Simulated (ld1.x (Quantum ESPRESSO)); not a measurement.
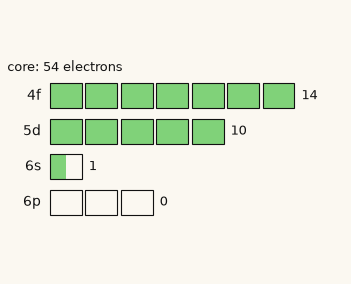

Figure 1. The valence shells of the reference configuration: a box for each of the 2l + 1 orbitals, shaded by the share of the shell that is filled, with the electron count at the right.

**Tl: pseudopotential generation (part 1 of 2)**

- system: thallium (Tl, Z = 81), core [Xe], reference valence 4f14 5d10 6s1 6p0 (an ion of charge +2), valence charge 27.
- method: TM semilocal potential, PBEsol, scalar-relativistic, made with ld1.x (Quantum ESPRESSO) 7.5

**Log**
```
     Program LD1 v.7.5
     --------------------------- All-electron run ----------------------------

     Tl
     scalar relativistic calculation

     atomic number is 81.00
     dft =PBESOL   lsd =0 sic =0 latt =0  beta=0.20 tr2=1.0E-14
     Exchange-correlation= PBESOL
                           (   1   4  10   8   0   0   0)
     mesh =1281 r(mesh) = 100.03807 a.u. xmin = -7.00 dx = 0.01250
     1 Ry =  13.60569312 eV, c = 137.03599908

     n l     nl                  e(Ry)          e(Ha)          e(eV)
     1 0     1S 1( 2.00)     -6293.4769     -3146.7385    -85627.1157
     2 0     2S 1( 2.00)     -1121.6377      -560.8189    -15260.6590
     2 1     2P 1( 6.00)      -964.8304      -482.4152    -13127.1867
     3 0     3S 1( 2.00)      -268.7151      -134.3576     -3656.0558
     3 1     3P 1( 6.00)      -223.5971      -111.7986     -3042.1942
     4 0     4S 1( 2.00)       -60.9726       -30.4863      -829.5744
     4 1     4P 1( 6.00)       -46.1855       -23.0928      -628.3858
     3 2     3D 1(10.00)      -176.8825       -88.4412     -2406.6086
     5 0     5S 1( 2.00)       -10.9492        -5.4746      -148.9709
     5 1     5P 1( 6.00)        -6.9113        -3.4556       -94.0329
     4 2     4D 1(10.00)       -28.8690       -14.4345      -392.7825
     4 3     4F 1(14.00)        -9.7025        -4.8512      -132.0089
     5 2     5D 1(10.00)        -2.4396        -1.2198       -33.1918
     6 0     6S 1( 1.00)        -1.8686        -0.9343       -25.4241
     6 1     6P 1( 0.00)        -1.1731        -0.5866       -15.9613

     final scf error:  1.3E-15 reached in  33 iterations

     Etot =  -40479.031586 Ry,  -20239.515793 Ha, -550745.281671 eV

     Ekin =   45605.621498 Ry,   22802.810749 Ha,  620496.090783 eV
     Encl = -100875.038164 Ry,  -50437.519082 Ha,-1372474.813033 eV
     Eh   =   15535.152690 Ry,    7767.576345 Ha,  211366.520117 eV
     Exc  =    -744.767609 Ry,    -372.383805 Ha,  -10133.079538 eV

     normalization and overlap integrals

     s(1S/1S) =  1.000000  <r> =   0.0163  <r2> =    0.0004  r(max) =   0.0100
     s(2S/2S) =  1.000000  <r> =   0.0688  <r2> =    0.0056  r(max) =   0.0582
     s(2P/2P) =  1.000000  <r> =   0.0624  <r2> =    0.0048  r(max) =   0.0482
     s(3S/3S) =  1.000000  <r> =   0.1776  <r2> =    0.0361  r(max) =   0.1642
     s(3P/3P) =  1.000000  <r> =   0.1793  <r2> =    0.0373  r(max) =   0.1642
     s(4S/4S) =  1.000000  <r> =   0.3917  <r2> =    0.1731  r(max) =   0.3699
     s(4P/4P) =  1.000000  <r> =   0.4177  <r2> =    0.1983  r(max) =   0.3889
     s(3D/3D) =  1.000000  <r> =   0.1625  <r2> =    0.0309  r(max) =   0.1327
     s(5S/5S) =  1.000000  <r> =   0.8768  <r2> =    0.8618  r(max) =   0.8030
     s(5P/5P) =  1.000000  <r> =   1.0070  <r2> =    1.1450  r(max) =   0.9099
     s(4D/4D) =  1.000000  <r> =   0.4399  <r2> =    0.2234  r(max) =   0.3938
     s(4F/4F) =  1.000000  <r> =   0.4677  <r2> =    0.2629  r(max) =   0.3563
     s(5D/5D) =  1.000000  <r> =   1.3619  <r2> =    2.1591  r(max) =   1.1113
     s(6S/6S) =  1.000000  <r> =   2.2626  <r2> =    5.7473  r(max) =   1.9998
     s(6P/6P) =  1.000000  <r> =   2.8945  <r2> =    9.4406  r(max) =   2.5044

     ------------------------ End of All-electron run ------------------------

     --------------------- Generating NC pseudopotential ---------------------

      Generating local pot.: lloc=0, matching radius rcloc =   1.8500

      Computing core charge for nlcc:

       r > 0.26 : true rho core
       r < 0.26 : rho core = a sin(br)/r    a= 234.75  b=   8.00

      Integrated core pseudo-charge :  32.54

      Wfc   6P  rcut= 2.666  Using Troullier-Martins method

      Wfc   5D  rcut= 1.291  Using Troullier-Martins method

      Wfc   4F  rcut= 0.709  Using Troullier-Martins method

     ------------------- End of pseudopotential generation -------------------

     --------------------------- All-electron run ----------------------------

     Tl
     scalar relativistic calculation

     atomic number is 81.00
     dft =PBESOL   lsd =0 sic =0 latt =0  beta=0.20 tr2=1.0E-14
     Exchange-correlation= PBESOL
                           (   1   4  10   8   0   0   0)
     mesh =1281 r(mesh) = 100.03807 a.u. xmin = -7.00 dx = 0.01250
     1 Ry =  13.60569312 eV, c = 137.03599908

     n l     nl                  e(Ry)          e(Ha)          e(eV)
     1 0     1S 1( 2.00)     -6293.4769     -3146.7385    -85627.1157
     2 0     2S 1( 2.00)     -1121.6377      -560.8189    -15260.6590
     2 1     2P 1( 6.00)      -964.8304      -482.4152    -13127.1867
     3 0     3S 1( 2.00)      -268.7151      -134.3576     -3656.0558
     3 1     3P 1( 6.00)      -223.5971      -111.7986     -3042.1942
     4 0     4S 1( 2.00)       -60.9726       -30.4863      -829.5744
     4 1     4P 1( 6.00)       -46.1855       -23.0928      -628.3858
     3 2     3D 1(10.00)      -176.8825       -88.4412     -2406.6086
     5 0     5S 1( 2.00)       -10.9492        -5.4746      -148.9709
     5 1     5P 1( 6.00)        -6.9113        -3.4556       -94.0329
     4 2     4D 1(10.00)       -28.8690       -14.4345      -392.7825
     4 3     4F 1(14.00)        -9.7025        -4.8512      -132.0089
     5 2     5D 1(10.00)        -2.4396        -1.2198       -33.1918
     6 0     6S 1( 1.00)        -1.8686        -0.9343       -25.4241
     6 1     6P 1( 0.00)        -1.1731        -0.5866       -15.9613

     final scf error:  1.3E-15 reached in  33 iterations

     Etot =  -40479.031586 Ry,  -20239.515793 Ha, -550745.281671 eV

     Ekin =   45605.621498 Ry,   22802.810749 Ha,  620496.090783 eV
     Encl = -100875.038164 Ry,  -50437.519082 Ha,-1372474.813033 eV
     Eh   =   15535.152690 Ry,    7767.576345 Ha,  211366.520117 eV
     Exc  =    -744.767609 Ry,    -372.383805 Ha,  -10133.079538 eV

     normalization and overlap integrals

     s(1S/1S) =  1.000000  <r> =   0.0163  <r2> =    0.0004  r(max) =   0.0100
     s(2S/2S) =  1.000000  <r> =   0.0688  <r2> =    0.0056  r(max) =   0.0582
     s(2P/2P) =  1.000000  <r> =   0.0624  <r2> =    0.0048  r(max) =   0.0482
     s(3S/3S) =  1.000000  <r> =   0.1776  <r2> =    0.0361  r(max) =   0.1642
     s(3P/3P) =  1.000000  <r> =   0.1793  <r2> =    0.0373  r(max) =   0.1642
     s(4S/4S) =  1.000000  <r> =   0.3917  <r2> =    0.1731  r(max) =   0.3699
     s(4P/4P) =  1.000000  <r> =   0.4177  <r2> =    0.1983  r(max) =   0.3889
     s(3D/3D) =  1.000000  <r> =   0.1625  <r2> =    0.0309  r(max) =   0.1327
     s(5S/5S) =  1.000000  <r> =   0.8768  <r2> =    0.8618  r(max) =   0.8030
     s(5P/5P) =  1.000000  <r> =   1.0070  <r2> =    1.1450  r(max) =   0.9099
     s(4D/4D) =  1.000000  <r> =   0.4399  <r2> =    0.2234  r(max) =   0.3938
     s(4F/4F) =  1.000000  <r> =   0.4677  <r2> =    0.2629  r(max) =   0.3563
     s(5D/5D) =  1.000000  <r> =   1.3619  <r2> =    2.1591  r(max) =   1.1113
     s(6S/6S) =  1.000000  <r> =   2.2626  <r2> =    5.7473  r(max) =   1.9998
     s(6P/6P) =  1.000000  <r> =   2.8945  <r2> =    9.4406  r(max) =   2.5044

     ------------------------ End of All-electron run ------------------------

     Computing logarithmic derivative in   2.89163
     Computing logarithmic derivative in   2.89163
     Computing the partial wave expansion
       no projector for channel:   0
     R is outside the sphere for l=    1 j= 0.00
     R is outside the sphere for l=    2 j= 0.00
     R is outside the sphere for l=    3 j= 0.00

     ---------------------- Testing the pseudopotential ----------------------

     Tl
     scalar relativistic calculation

     atomic number is 81.00   valence charge is 27.00
     dft =PBESOL   lsd =0 sic =0 latt =0  beta=0.20 tr2=1.0E-14
     mesh =1281 r(mesh) = 100.03807 xmin = -7.00 dx = 0.01250

     n l     nl             e AE (Ry)        e PS (Ry)    De AE-PS (Ry)
     4 3     4F   1(14.00)       -9.70247       -9.70259        0.00012
     3 2     5D   1(10.00)       -2.43955       -2.43956        0.00000
     1 0     6S   1( 1.00)       -1.86864       -1.86864        0.00000
     2 1     6P   1( 0.00)       -1.17313       -1.17313        0.00000

     eps = 6.0E-15  iter = 14

     Etot =  -40479.031586 Ry,  -20239.515793 Ha, -550745.281671 eV
     Etotps =  -984.932525 Ry,    -492.466262 Ha,  -13400.689675 eV

     Ekin =    1361.546750 Ry,     680.773375 Ha,   18524.787251 eV
     Encl =   -1274.527087 Ry,    -637.263543 Ha,  -17340.824422 eV
     Ehrt =     691.584426 Ry,     345.792213 Ha,    9409.485476 eV
     Ecxc =    -240.685215 Ry,    -120.342607 Ha,   -3274.689172 eV
     (Ecc =    -139.679653 Ry,     -69.839826 Ha,   -1900.438488 eV)
     Epseu=   -1522.851399 Ry,    -761.425700 Ha,  -20719.448808 eV

     ---------------------- End of pseudopotential test ----------------------
```

**Output of the test run (extracts)**
```
     ---------------------- Testing the pseudopotential ----------------------

     Tl
     scalar relativistic calculation

     atomic number is 81.00   valence charge is 27.00
     dft =PBESOL   lsd =0 sic =0 latt =0  beta=0.20 tr2=1.0E-14
     mesh =1281 r(mesh) = 100.03807 xmin = -7.00 dx = 0.01250

     n l     nl             e AE (Ry)        e PS (Ry)    De AE-PS (Ry)
     4 3     4F   1(14.00)       -9.70247       -9.70259        0.00012
     3 2     5D   1(10.00)       -2.43955       -2.43956        0.00000
     1 0     6S   1( 1.00)       -1.86864       -1.86864        0.00000
     2 1     6P   1( 0.00)       -1.17313       -1.17313        0.00000

     eps = 6.2E-15  iter = 34

     Etot =  -40479.031586 Ry,  -20239.515793 Ha, -550745.281671 eV
     Etotps =  -984.932527 Ry,    -492.466263 Ha,  -13400.689709 eV

     Ekin =    1361.546751 Ry,     680.773375 Ha,   18524.787265 eV
     Encl =   -1274.527088 Ry,    -637.263544 Ha,  -17340.824437 eV
     Ehrt =     691.584428 Ry,     345.792214 Ha,    9409.485494 eV
     Ecxc =    -240.685215 Ry,    -120.342607 Ha,   -3274.689174 eV
     (Ecc =    -139.679653 Ry,     -69.839826 Ha,   -1900.438488 eV)
     Epseu=   -1522.851403 Ry,    -761.425701 Ha,  -20719.448857 eV

     ---------------------- End of pseudopotential test ----------------------

     ---------------------- Testing the pseudopotential ----------------------

     Tl
     scalar relativistic calculation

     atomic number is 81.00   valence charge is 27.00
     dft =PBESOL   lsd =0 sic =0 latt =0  beta=0.20 tr2=1.0E-14
     mesh =1281 r(mesh) = 100.03807 xmin = -7.00 dx = 0.01250

     n l     nl             e AE (Ry)        e PS (Ry)    De AE-PS (Ry)
     4 3     4F   1(14.00)       -8.38449       -8.41445        0.02996  !
     3 2     5D   1(10.00)       -1.13766       -1.14320        0.00554  !
     1 0     6S   1( 2.00)       -0.70530       -0.70489       -0.00041
     2 1     6P   1( 1.00)       -0.17351       -0.17358        0.00007

     eps = 3.3E-15  iter = 29

     Etot =  -40480.941842 Ry,  -20240.470921 Ha, -550771.272032 eV
     Etotps =  -986.842946 Ry,    -493.421473 Ha,  -13426.682282 eV
     dEtot_ae =      -1.910256 Ry
     dEtot_ps =      -1.910419 Ry,   Delta E=       0.000163 Ry

     Ekin =    1361.261054 Ry,     680.630527 Ha,   18520.900166 eV
     Encl =   -1310.178232 Ry,    -655.089116 Ha,  -17825.882965 eV
     Ehrt =     725.082662 Ry,     362.541331 Ha,    9865.252187 eV
     Ecxc =    -241.575713 Ry,    -120.787857 Ha,   -3286.805020 eV
     (Ecc =    -139.679653 Ry,     -69.839826 Ha,   -1900.438488 eV)
     Epseu=   -1521.432717 Ry,    -760.716358 Ha,  -20700.146650 eV

     ---------------------- End of pseudopotential test ----------------------

     ---------------------- Testing the pseudopotential ----------------------

     Tl
     scalar relativistic calculation

     atomic number is 81.00   valence charge is 27.00
     dft =PBESOL   lsd =0 sic =0 latt =0  beta=0.20 tr2=1.0E-14
     mesh =1281 r(mesh) = 100.03807 xmin = -7.00 dx = 0.01250

     n l     nl             e AE (Ry)        e PS (Ry)    De AE-PS (Ry)
     4 3     4F   1(14.00)       -8.92175       -8.94130        0.01955  !
     3 2     5D   1(10.00)       -1.67445       -1.67685        0.00240
     1 0     6S   1( 2.00)       -1.20366       -1.20289       -0.00077
     2 1     6P   1( 0.00)       -0.59945       -0.59921       -0.00024

     eps = 7.8E-15  iter = 31

     Etot =  -40480.563516 Ry,  -20240.281758 Ha, -550766.124649 eV
     Etotps =  -986.464539 Ry,    -493.232270 Ha,  -13421.533796 eV
     dEtot_ae =      -1.531931 Ry
     dEtot_ps =      -1.532012 Ry,   Delta E=       0.000082 Ry

     Ekin =    1361.114188 Ry,     680.557094 Ha,   18518.901949 eV
     Encl =   -1295.654356 Ry,    -647.827178 Ha,  -17628.275555 eV
     Ehrt =     711.059369 Ry,     355.529684 Ha,    9674.455564 eV
     Ecxc =    -241.260021 Ry,    -120.630010 Ha,   -3282.509806 eV
     (Ecc =    -139.679653 Ry,     -69.839826 Ha,   -1900.438488 eV)
     Epseu=   -1521.723720 Ry,    -760.861860 Ha,  -20704.105948 eV

     ---------------------- End of pseudopotential test ----------------------

     ---------------------- Testing the pseudopotential ----------------------

     Tl
     scalar relativistic calculation

     atomic number is 81.00   valence charge is 27.00
     dft =PBESOL   lsd =0 sic =0 latt =0  beta=0.20 tr2=1.0E-14
     mesh =1281 r(mesh) = 100.03807 xmin = -7.00 dx = 0.01250

     n l     nl             e AE (Ry)        e PS (Ry)    De AE-PS (Ry)
     4 3     4F   1(14.00)      -10.54719      -10.52567       -0.02151  !
     3 2     5D   1(10.00)       -3.25911       -3.25779       -0.00132
     1 0     6S   1( 0.00)       -2.57250       -2.57473        0.00223
     2 1     6P   1( 0.00)       -1.79222       -1.79396        0.00174

     eps = 4.9E-15  iter = 30

     Etot =  -40476.814658 Ry,  -20238.407329 Ha, -550715.118838 eV
     Etotps =  -982.713862 Ry,    -491.356931 Ha,  -13370.503230 eV
     dEtot_ae =       2.216927 Ry
     dEtot_ps =       2.218665 Ry,   Delta E=      -0.001738 Ry

     Ekin =    1362.031682 Ry,     681.015841 Ha,   18531.385094 eV
     Encl =   -1251.773676 Ry,    -625.886838 Ha,  -17031.248496 eV
     Ehrt =     671.332938 Ry,     335.666469 Ha,    9133.949936 eV
     Ecxc =    -240.083624 Ry,    -120.041812 Ha,   -3266.504115 eV
     (Ecc =    -139.679653 Ry,     -69.839826 Ha,   -1900.438488 eV)
     Epseu=   -1524.221182 Ry,    -762.110591 Ha,  -20738.085649 eV

     ---------------------- End of pseudopotential test ----------------------
```

(Continued in part 2.) Outcome of the run: generated; 4f isn't converged at 400 Ry in the Bessel test.

The calculation behind this took 1.8 s of wall time on one thread (processor not recorded).
